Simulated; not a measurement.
# CH5BO3: what the fields show

Input

```
crystal:
  periodic: [false, false, false]
  atoms:
    - {symbol: B, position_ang: [-0.602037, -0.603487, -0.161309]}
    - {symbol: O, position_ang: [0.384459, -0.200922, 0.685254]}
    - {symbol: C, position_ang: [1.107805, 0.984531, 0.422679]}
    - {symbol: H, position_ang: [0.445886, 1.854094, 0.395811]}
    - {symbol: O, position_ang: [-0.905576, 0.129897, -1.272619]}
    - {symbol: O, position_ang: [-1.294189, -1.753659, 0.104673]}
    - {symbol: H, position_ang: [1.636285, 0.921769, -0.532217]}
    - {symbol: H, position_ang: [1.833827, 1.111848, 1.225870]}
    - {symbol: H, position_ang: [-1.618070, -0.267155, -1.778002]}
    - {symbol: H, position_ang: [-0.988290, -2.176916, 0.909761]}
basis:
  gaussian: {orbitals: def2-TZVPP}
hamiltonian: {xc: pbe0, dispersion: d4}
output: {orbitals: {seedname: orbitals}}
```

Launched as:

```sh
dft run in.yaml --threads 4 --pin off --events-out ev --progress --plain --max-ram 9574MiB
```

The reactant side of a reaction path; geometry: PBE0-D4/def2-TZVP.

Computed with RKS PBE0-D4/def2-TZVPP.

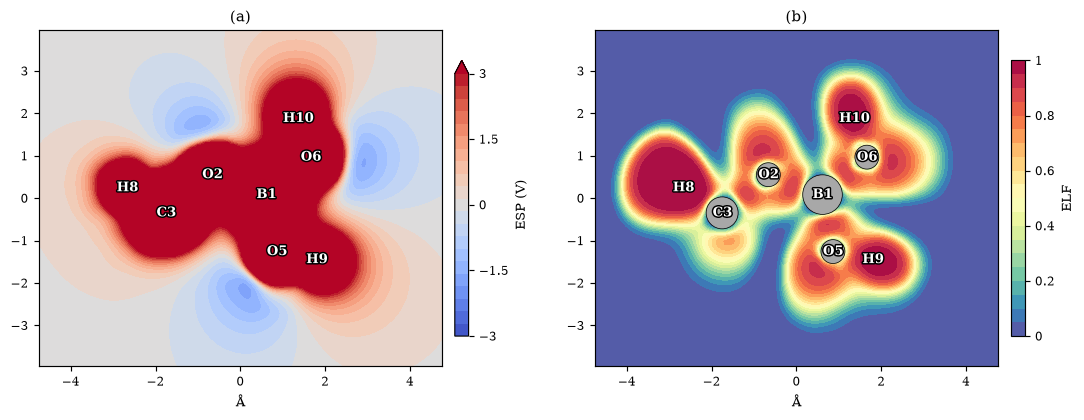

Figure 1. (a) electrostatic potential; (b) ELF on the plane of atoms O2, C3 and H8. Grey discs cover the atomic cores in the ELF map.

> What do the fields say about this system?

- The plane passes through B, O, C and H nuclei.
- B–O (1.36 Å): the ELF peaks at about 0.90 between the atoms (a short, strongly polar bond).
- C–O (1.41 Å): the ELF peaks at about 0.85 between the atoms: a shared but strongly polarised pair.
- O–H (0.96 Å): the ELF climbs to about 1 towards the hydrogen, as it does in any bond to H; an ordinary covalent bond to hydrogen.
- C–H (1.09 Å): the ELF climbs to about 1 towards the hydrogen; an ordinary covalent bond to hydrogen.
- The ELF also peaks beside O5, O6 and O2, away from the bonds: lone-pair regions.
- In this plane, outside the dense part of the molecule, the potential is most negative (−1.7 V) near O5.

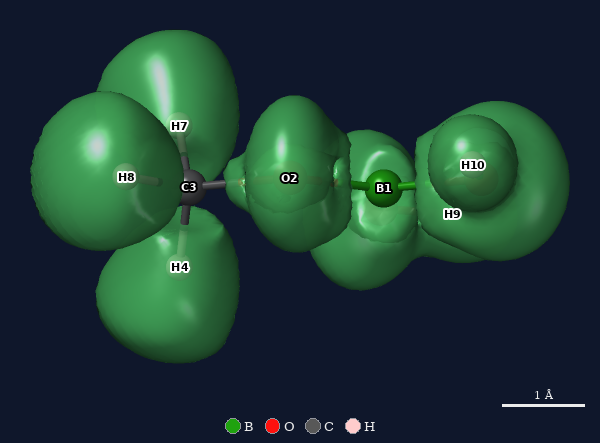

Figure 2. Isosurface of the electron localisation function at 0.75 (green), seen from one side. Core shells and regions of very low density are left out.

> Identify the bonds, lone pairs and shells in this picture.

At this value the surface marks out three regions around hydrogen nuclei, one region on O in which the atom's valence shell and bonds are merged and two joined regions spread over several atoms (H, O), in which their bonds and any lone pairs are merged.

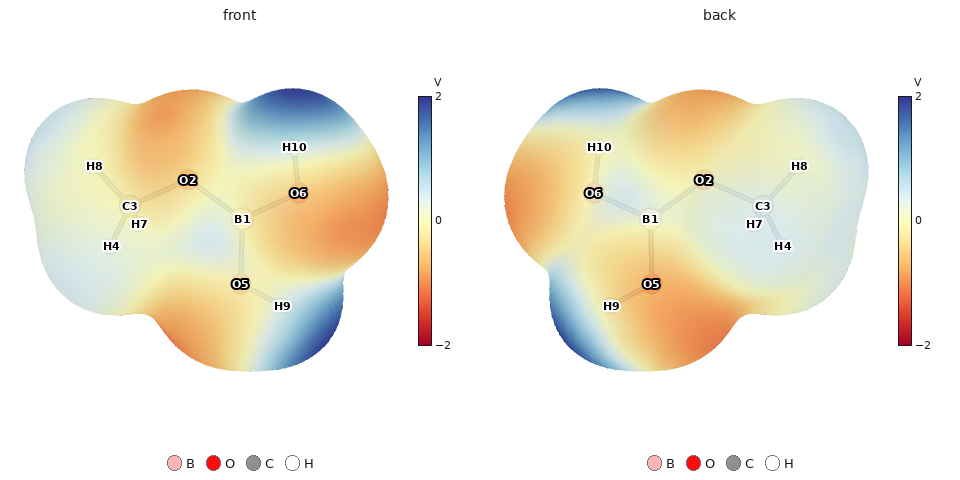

Figure 3. The electrostatic potential painted on the density surface at 0.001 e/bohr³, seen from the front and from behind; the colour scale runs from red (negative) to blue (positive).

> Describe the electrostatic potential map.

The most negative region (about −1.0 V) lies over O5 and O6, the most positive (about +1.9 V) over H9 and H10.

The PBE0-D4/def2-TZVPP run behind this (10 atoms in its input) took 4.6 s of wall time on 4 threads of AMD EPYC. The host was shared, and the program was a development build.
